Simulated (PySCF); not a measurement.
**Geometry relaxation of C₄H₁₀Si**

System: C₄H₁₀Si.
Method: PBE0-D3(BJ)/def2-SVP geometry optimisation, gas phase (PySCF 2.14.0).

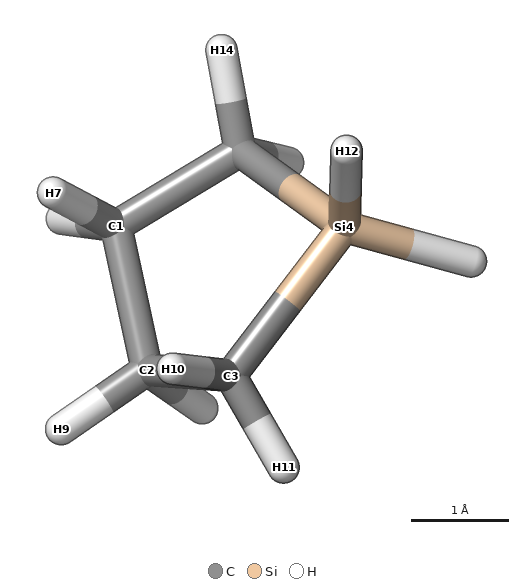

The starting structure (stick view, seen at a tilt; atoms are numbered from 1 in the order of the input). Bond lengths as drawn: C–C 1.50 to 1.55 Å, C–H 1.07 to 1.10 Å, C–Si 1.93 to 1.95 Å and H–Si 1.43 to 1.44 Å.

Input
```
{"job": {"xc": "PBE0", "basis": "def2-SVP", "d3": "d3bj", "grid": 1, "shake": 0.01, "kind": "geom"}, "charge": 0, "multiplicity": 1}
C     -0.936210    -0.876890    -0.224860
C     -1.141460     0.602800     0.179460
C      0.083970     1.379180    -0.281750
Si     1.587810     0.184180     0.025650
C      0.405500    -1.327680     0.270400
H     -1.769710    -1.467440     0.159400
H     -0.970600    -0.921490    -1.319060
H     -1.203400     0.666960     1.264760
H     -2.051870     1.032380    -0.225050
H      0.014500     1.615240    -1.324380
H      0.177220     2.327090     0.263430
H      2.444900     0.055650    -1.126140
H      2.305040     0.518530     1.218010
H      0.708900    -2.222980    -0.227460
H      0.330070    -1.582900     1.340340
```

The first line tells a small driver script what to run in PySCF; the rest is the geometry in Å.

Run on 1 CPU thread, shared host.

Run as:
```bash
OMP_NUM_THREADS=1 python <driver script> task.json out
```

What the program printed
```
step   0  E = -447.42580747  max force = 0.051493
step   1  E = -447.43356989  max force = 0.004522
step   2  E = -447.43373508  max force = 0.000942
step   3  E = -447.43375025  max force = 0.000447
step   4  E = -447.43375506  max force = 0.000434
optimisation converged
```

Trajectory as extended XYZ (Å, eV, eV/Å), 5 frames, from step=0 to step=4
```
15
Properties=species:S:1:pos:R:3:forces:R:3 step=0 energy=-12175.07636
C    -0.9362   -0.8769   -0.2249   -0.7639   1.3196  -0.0185
C    -1.1415    0.6028    0.1795    0.7378  -0.7060  -0.3111
C     0.0840    1.3792   -0.2818    0.7923  -0.1278   1.0991
Si    1.5878    0.1842    0.0256   -2.6479  -0.2361  -0.2453
C     0.4055   -1.3277    0.2704    0.5513   0.5042   0.7614
H    -1.7697   -1.4674    0.1594   -0.1945  -0.4164   0.0488
H    -0.9706   -0.9215   -1.3191   -0.0757  -0.1226  -0.3046
H    -1.2034    0.6670    1.2648   -0.1499  -0.0305   0.5315
H    -2.0519    1.0324   -0.2251   -0.5634   0.1120  -0.2123
H     0.0145    1.6152   -1.3244   -0.0284   0.2473  -1.1229
H     0.1772    2.3271    0.2634    0.0941   0.1768  -0.0335
H     2.4449    0.0556   -1.1261    0.7486  -0.0624  -0.7646
H     2.3050    0.5185    1.2180    0.8112   0.2632   0.9983
H     0.7089   -2.2230   -0.2275    0.5271  -0.9947  -0.5120
H     0.3301   -1.5829    1.3403    0.1613   0.0736   0.0857
15
Properties=species:S:1:pos:R:3:forces:R:3 step=1 energy=-12175.28759
C    -0.6318   -0.8537   -0.2962    0.0078  -0.0812  -0.0115
C    -0.7691    0.6177    0.0959   -0.2069   0.1117   0.0895
C     0.4831    1.3798   -0.3591    0.0662  -0.0633  -0.2325
Si    1.8807    0.1211   -0.0412    0.0527   0.0877   0.0551
C     0.7263   -1.3750    0.2062    0.0220  -0.0870  -0.1478
H    -1.4707   -1.4576    0.0906    0.0194   0.0386  -0.0114
H    -0.6732   -0.9339   -1.3975    0.0027  -0.0038   0.0001
H    -0.8540    0.6864    1.1972   -0.0126  -0.0164  -0.0469
H    -1.6969    1.0610   -0.3116    0.0953  -0.0499   0.0286
H     0.4254    1.6094   -1.4430    0.0310  -0.0835   0.1803
H     0.6078    2.3414    0.1580    0.0234   0.0225   0.0407
H     2.8315   -0.0126   -1.1961   -0.0644  -0.0108   0.0692
H     2.6874    0.4473    1.1864   -0.0515  -0.0552  -0.1088
H     1.0424   -2.3018   -0.3055   -0.0097   0.1551   0.0409
H     0.6655   -1.6176    1.2794    0.0246   0.0356   0.0545
15
Properties=species:S:1:pos:R:3:forces:R:3 step=2 energy=-12175.29208
C    -0.6326   -0.8531   -0.2967    0.0221  -0.0338   0.0001
C    -0.7747    0.6183    0.0986   -0.0308   0.0343   0.0263
C     0.4831    1.3755   -0.3569   -0.0019   0.0178  -0.0168
Si    1.8793    0.1234   -0.0403    0.0148   0.0365   0.0273
C     0.7280   -1.3693    0.2035   -0.0375  -0.0485  -0.0257
H    -1.4705   -1.4574    0.0885    0.0017  -0.0007   0.0033
H    -0.6728   -0.9321   -1.3980   -0.0032   0.0025   0.0013
H    -0.8642    0.6852    1.1983    0.0014  -0.0070  -0.0084
H    -1.6983    1.0599   -0.3119    0.0178  -0.0016  -0.0133
H     0.4298    1.5976   -1.4370    0.0031  -0.0228   0.0191
H     0.6119    2.3383    0.1597    0.0037   0.0020   0.0014
H     2.8239   -0.0152   -1.1935   -0.0075  -0.0007  -0.0018
H     2.6881    0.4389    1.1806    0.0022  -0.0152  -0.0163
H     1.0496   -2.2880   -0.3103    0.0086   0.0208  -0.0003
H     0.6737   -1.6100    1.2789    0.0054   0.0165   0.0038
15
Properties=species:S:1:pos:R:3:forces:R:3 step=3 energy=-12175.29250
C    -0.6326   -0.8539   -0.2961    0.0133   0.0001  -0.0034
C    -0.7763    0.6186    0.0998    0.0029  -0.0011   0.0074
C     0.4823    1.3761   -0.3543   -0.0038   0.0091   0.0230
Si    1.8790    0.1253   -0.0392   -0.0008   0.0049   0.0075
C     0.7284   -1.3693    0.2019   -0.0193  -0.0077  -0.0010
H    -1.4698   -1.4592    0.0888   -0.0005   0.0003   0.0043
H    -0.6731   -0.9316   -1.3975   -0.0056   0.0011  -0.0002
H    -0.8682    0.6849    1.1990   -0.0012  -0.0024   0.0013
H    -1.6977    1.0600   -0.3144   -0.0006   0.0010  -0.0103
H     0.4300    1.5944   -1.4343    0.0019  -0.0049  -0.0119
H     0.6113    2.3396    0.1611   -0.0036  -0.0013  -0.0047
H     2.8203   -0.0125   -1.1945    0.0010   0.0024  -0.0087
H     2.6915    0.4345    1.1794    0.0084  -0.0033   0.0026
H     1.0527   -2.2851   -0.3140    0.0076  -0.0032  -0.0045
H     0.6768   -1.6097    1.2776    0.0005   0.0050  -0.0014
15
Properties=species:S:1:pos:R:3:forces:R:3 step=4 energy=-12175.29263
C    -0.6321   -0.8543   -0.2960    0.0028   0.0066  -0.0050
C    -0.7774    0.6181    0.1011    0.0101  -0.0070  -0.0020
C     0.4813    1.3767   -0.3513   -0.0019   0.0011   0.0223
Si    1.8792    0.1267   -0.0384   -0.0037  -0.0068  -0.0016
C     0.7291   -1.3694    0.2003   -0.0009   0.0076   0.0026
H    -1.4688   -1.4601    0.0892    0.0001  -0.0008   0.0025
H    -0.6739   -0.9307   -1.3974   -0.0038  -0.0014   0.0000
H    -0.8714    0.6836    1.2000   -0.0023   0.0009   0.0020
H    -1.6977    1.0588   -0.3161   -0.0037   0.0012  -0.0020
H     0.4299    1.5929   -1.4318    0.0016   0.0020  -0.0099
H     0.6090    2.3407    0.1632   -0.0044   0.0008  -0.0045
H     2.8177   -0.0084   -1.1967    0.0004   0.0030  -0.0047
H     2.6953    0.4313    1.1788    0.0049   0.0008   0.0038
H     1.0552   -2.2835   -0.3174    0.0026  -0.0063  -0.0012
H     0.6791   -1.6103    1.2759   -0.0019  -0.0017  -0.0022
```

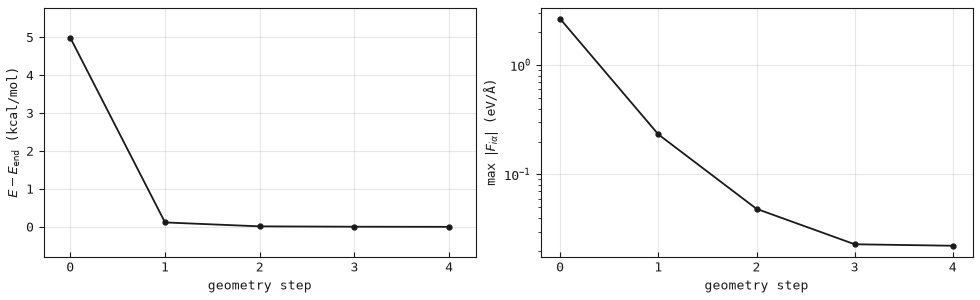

Progress of the relaxation, step by step (steps are counted from 0).

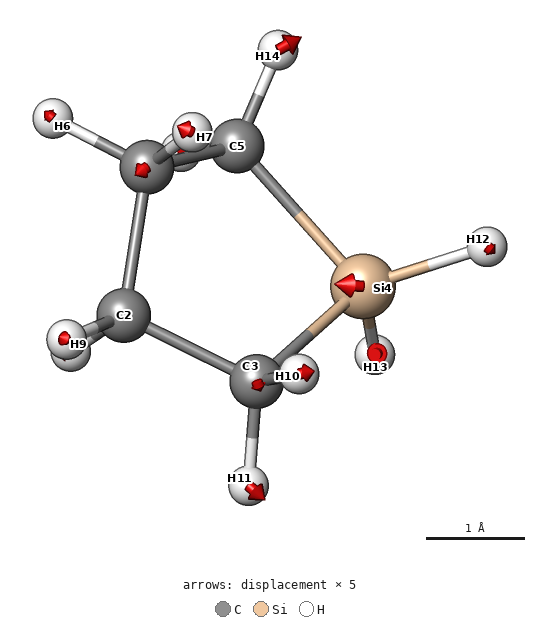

The starting structure with the displacements as red arrows, magnified 5 times (ball-and-stick view, seen at a tilt). The two geometries are laid on each other by the best rigid fit. The largest move after the best rigid fit is that of Si4, 0.064 Å. Largest moves by element: Si 0.064 Å, H 0.058 Å, C 0.034 Å. Among the contacts that change: Si4–H13 1.431 → 1.497 Å, Si4–H12 1.441 → 1.497 Å, C3–Si4 1.945 → 1.901 Å, C1–C5 1.500 → 1.538 Å. Among the angles that change: H12–Si4–H13 112.9° → 107.8°, C3–Si4–C5 91.6° → 95.3°, C2–C1–H6 108.9° → 111.4°. Over 4 geometry steps the energy falls by 4.99 kcal/mol. The largest force component goes from 2.6 to 0.022 eV/Å. (Atoms are counted from 1 in the order of the input.)

Results in brief

```tsv
quantity	value
outcome	converged
total energy	−447.433755 hartree
dipole moment	0.70 D
point group	C2
wall time	29 s
peak memory	0.5 GiB
```

Hardware: one thread of Arm Neoverse V1. The machine was shared with other jobs.
